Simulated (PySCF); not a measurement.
**Run report: C7H4F2O, NMR shielding calculation**

C7H4F2O, computed with GIAO PBE0/cc-pVDZ NMR shielding, non-relativistic, gas phase (PySCF 2.14.0).

The geometry comes from this level: GFN2-xTB. It belongs to a series of runs on one base structure; here: PBE0/cc-pVDZ; grid level 4; aux def2-universal-jkfit. Figures and captions count atoms from 1; the log counts them from 0 in places.

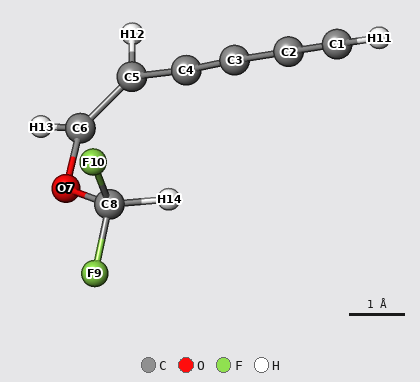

**Figure 1.** The structure (ball-and-stick view, seen at a tilt; atoms are numbered from 1 in the order of the input). Bond lengths as drawn: C–C 1.21 to 1.40 Å, C–F 1.34 to 1.36 Å, C–H 1.05 to 1.10 Å and C–O 1.35 to 1.37 Å.

## Summary

```tsv
quantity	value
outcome	converged
total energy	−543.343715 hartree
HOMO	−6.74 eV
LUMO	−1.54 eV
dipole moment	2.06 D
isotropic shielding, C	48.6 to 132.0 ppm
isotropic shielding, O	155.9 ppm
isotropic shielding, F	274.5 to 297.8 ppm
isotropic shielding, H	24.0 to 30.0 ppm
hardware	1 CPU thread, shared host
wall time	47 s
peak memory	0.72 GiB
```

## Notes

Settings chosen away from the usual ones: PBE0/cc-pVDZ; grid level 4; aux def2-universal-jkfit.

## Input
```
{"job": {"kind": "nmr", "xc": "PBE0", "basis": "cc-pVDZ", "pop": true, "grid": 4, "scf": {"aux": "def2-universal-jkfit"}}, "charge": 0, "multiplicity": 1}
C      2.860115    -1.400934     2.788536
C      2.240198    -0.959233     1.853668
C      1.546523    -0.475770     0.796034
C      0.886887    -0.059606    -0.133254
C      0.216038     0.424166    -1.264454
C     -1.065293     0.781529    -1.379958
O     -2.076106     0.776591    -0.451141
C     -1.848898     0.309555     0.798562
F     -3.043684     0.110101     1.374311
F     -1.211780     1.227465     1.565456
H      3.394999    -1.781244     3.605850
H      0.830452     0.521240    -2.150721
H     -1.460268     1.155018    -2.312197
H     -1.269863    -0.629351     0.847316
```

The first line tells a small driver script what to run in PySCF; the rest is the geometry in Å.

Command:
```bash
OMP_NUM_THREADS=1 python <driver script> task.json out
```

## Output
```
final grid: 349024 points
cycle   1  E = -543.2004592650  dE =  1.942e+00  |g| = 8.718e-01  |ddm| = 9.379e+00
cycle   2  E = -543.0751913444  dE =  1.253e-01  |g| = 1.219e+00  |ddm| = 3.372e+00
cycle   3  E = -543.3365125791  dE = -2.613e-01  |g| = 1.627e-01  |ddm| = 1.862e+00
cycle   4  E = -543.3407738402  dE = -4.261e-03  |g| = 1.038e-01  |ddm| = 4.407e-01
cycle   5  E = -543.3436187015  dE = -2.845e-03  |g| = 1.960e-02  |ddm| = 1.892e-01
cycle   6  E = -543.3436963697  dE = -7.767e-05  |g| = 8.771e-03  |ddm| = 5.040e-02
cycle   7  E = -543.3437135113  dE = -1.714e-05  |g| = 2.345e-03  |ddm| = 1.804e-02
cycle   8  E = -543.3437148178  dE = -1.306e-06  |g| = 9.030e-04  |ddm| = 6.178e-03
cycle   9  E = -543.3437150078  dE = -1.901e-07  |g| = 2.962e-04  |ddm| = 1.761e-03
cycle  10  E = -543.3437150304  dE = -2.253e-08  |g| = 9.703e-05  |ddm| = 6.925e-04
cycle  11  E = -543.3437150327  dE = -2.342e-09  |g| = 1.702e-05  |ddm| = 2.368e-04
cycle  12  E = -543.3437150328  dE = -7.742e-11  |g| = 6.271e-06  |ddm| = 5.218e-05
converged SCF energy = -543.3437150328

GIAO shielding tensors (ppm)
atom      isotropic    diamagn.    paramagn.     s11        s22        s33       span
  0 C      122.818     273.767    -150.949     59.806     63.268    245.381    185.575
  1 C      132.031     240.373    -108.342     51.142     52.356    292.594    241.452
  2 C      116.469     239.383    -122.914     55.732     73.470    220.204    164.471
  3 C      130.901     251.740    -120.839     40.914     46.573    305.217    264.303
  4 C      111.481     265.688    -154.207     30.043    129.949    174.451    144.408
  5 C       48.646     252.337    -203.691    -54.494     76.286    124.147    178.641
  6 O      155.912     394.621    -238.709     98.389    129.688    239.658    141.268
  7 C       82.083     251.752    -169.669     61.627     86.621     98.001     36.374
  8 F      297.831     464.734    -166.903    218.177    319.118    356.198    138.021
  9 F      274.493     472.814    -198.321    207.093    271.664    344.723    137.630
 10 H       30.004      37.053      -7.048     25.329     25.465     39.219     13.890
 11 H       26.746      31.707      -4.961     22.921     27.640     29.678      6.758
 12 H       25.408      28.918      -3.510     22.127     26.145     27.952      5.825
 13 H       24.021      32.381      -8.360     19.901     23.876     28.286      8.385
```

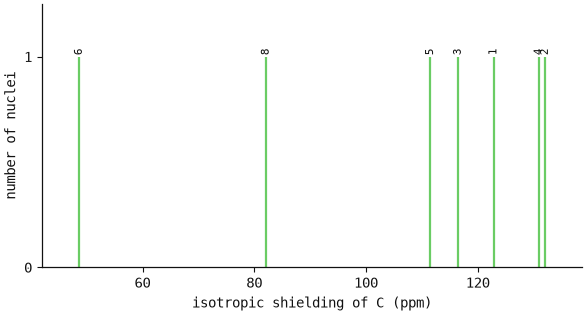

**Figure 2.** Isotropic shieldings of the carbon nuclei in this fixed geometry, labelled by atom number; shielding grows to the right, so chemical shift grows to the left. The least shielded is C6 (48.6 ppm), the most shielded C2 (132.0 ppm).

Hardware used: one thread of Arm Neoverse V1. The machine was shared with other jobs.
